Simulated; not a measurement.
# BaTiO₃: crystal structure

BaTiO₃, trigonal, space group R3m (No. 160); a = 5.577 Å and c = 6.842 Å. This is the relaxed structure, by LDA.

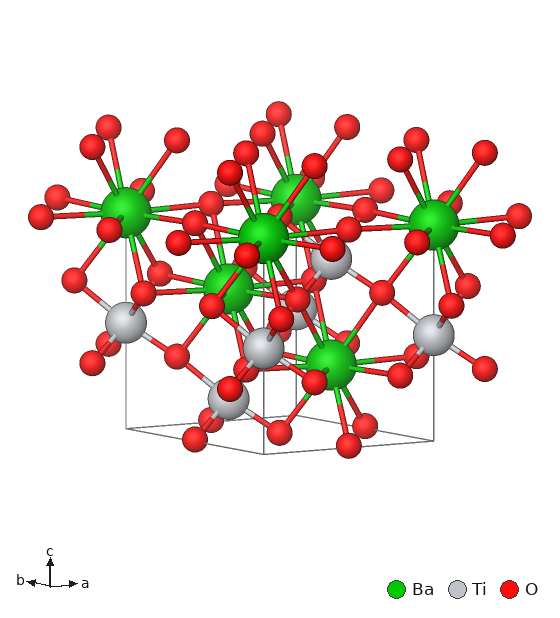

The frame is the conventional cell. Atoms beyond the cell are drawn where they complete the neighbours of those inside.

Around each Ba lie twelve O, at the corners of a cuboctahedron, 2.74–2.85 Å away. Each Ti has six O neighbours, three at 1.89 Å and three at 2.06 Å, at the corners of a distorted octahedron. The BaO₁₂ cuboctahedra share faces and corners with one another. The TiO₆ octahedra share corners with one another. Each O is bound to four Ba and two Ti. Taken together, the bonds run through the whole crystal in three dimensions.

The conventional cell holds 3 formula units in 184.3 Å³, which makes a density of 6.30 g/cm³.

Run time: 80 s on 8 threads of Arm Neoverse N1, shared host (cell relaxation, LDA, BaTiO3, 20 atoms, k-mesh 4×4×4, cutoff 420 eV).
